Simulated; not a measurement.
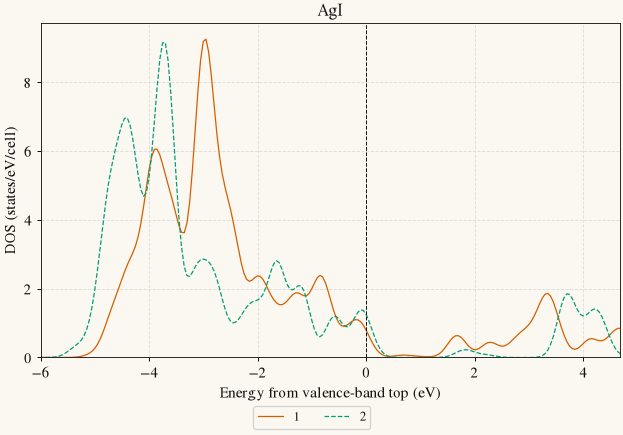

Total densities of states of AgI, space group Fm-3m (No. 225), 2 atoms in the cell, rocksalt type, by two methods on the same cell. The curves are built from the levels of the k mesh with Gaussians 0.4 eV wide, which also blur the band edges. Each is counted from its own valence-band top.

> Which curve is which? The methods: PBE, HSE06.

1 is PBE; 2 is HSE06. PBE gives a gap of 0.68 eV and HSE06 gives a gap of 1.82 eV.

The meshes differ, so part of the difference in shape comes from the coarser one.

Settings. PBE: DFT, PBE, plane waves, PAW, no spin polarisation, 6×6×6 k mesh, 420 eV cutoff. HSE06: DFT, HSE06, plane waves, PAW, no spin polarisation, 4×4×4 k mesh, 420 eV cutoff.

Spin-orbit coupling is left out, which matters for I.

Wall time of the runs with 2 atoms in the input: PBE single point, 0.69 s; HSE06 single point, 7.1 s. They ran on 4 threads of Arm Neoverse V1. Each time covers all that its run computed. The hosts were shared, so the times are rough. The program was a development build.
